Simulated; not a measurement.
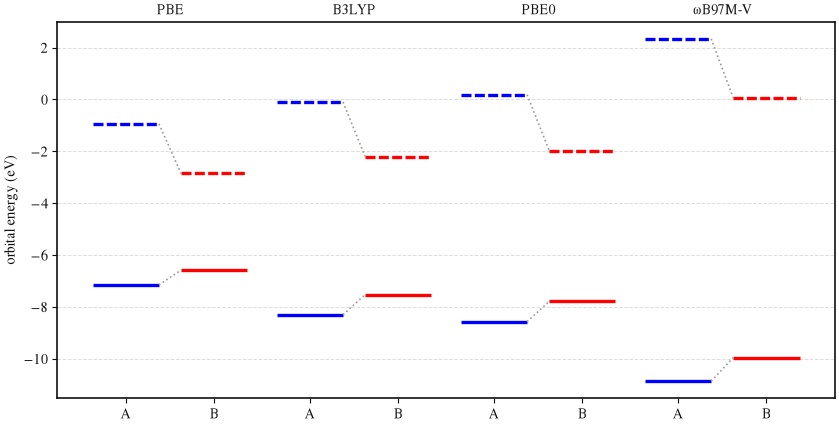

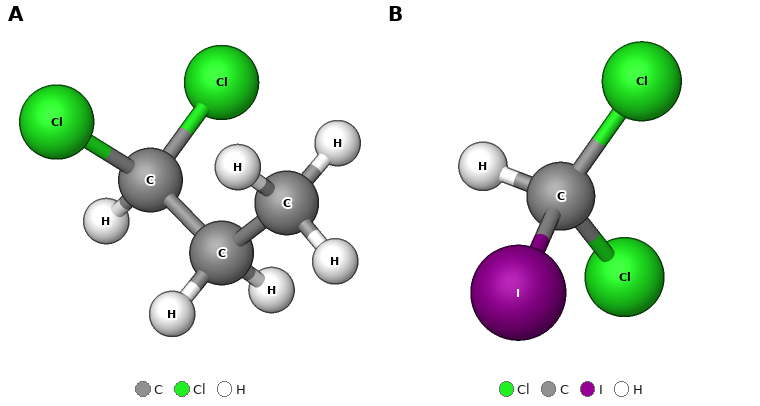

One change: A, C₃H₆Cl₂ (SMILES CCC(Cl)Cl), becomes B, CHCl₂I (SMILES ClC(Cl)I). C₂H₅ on C is replaced by I. HOMO (solid) and LUMO (dashed) computed in def2-TZVPP at PBE0-D4/def2-TZVP geometries, both minima by their frequencies, gas phase. Empty levels above zero depend strongly on the basis.

Question: What does the change do to HOMO and LUMO?

Answer: PBE: the HOMO rises by 0.57 eV, the LUMO falls by 1.91 eV, and the separation goes from 6.21 to 3.73 eV. B3LYP: the HOMO rises by 0.78 eV, the LUMO falls by 2.10 eV, and the separation goes from 8.20 to 5.32 eV. PBE0: the HOMO rises by 0.79 eV, the LUMO falls by 2.16 eV, and the separation goes from 8.75 to 5.81 eV. ωB97M-V: the HOMO rises by 0.91 eV, the LUMO falls by 2.28 eV, and the separation goes from 13.20 to 10.01 eV.

Question: Do the functionals agree on the effect?

Answer: They agree on the direction for both levels; the HOMO shift lies between 0.57 and 0.91 eV and the LUMO shift between −2.28 and −1.91 eV, while the separations themselves differ by up to 7.0 eV between functionals.

Note: core potentials past krypton; spin-orbit coupling is left out, and with I it can shift these values; one conformer of each flexible molecule.
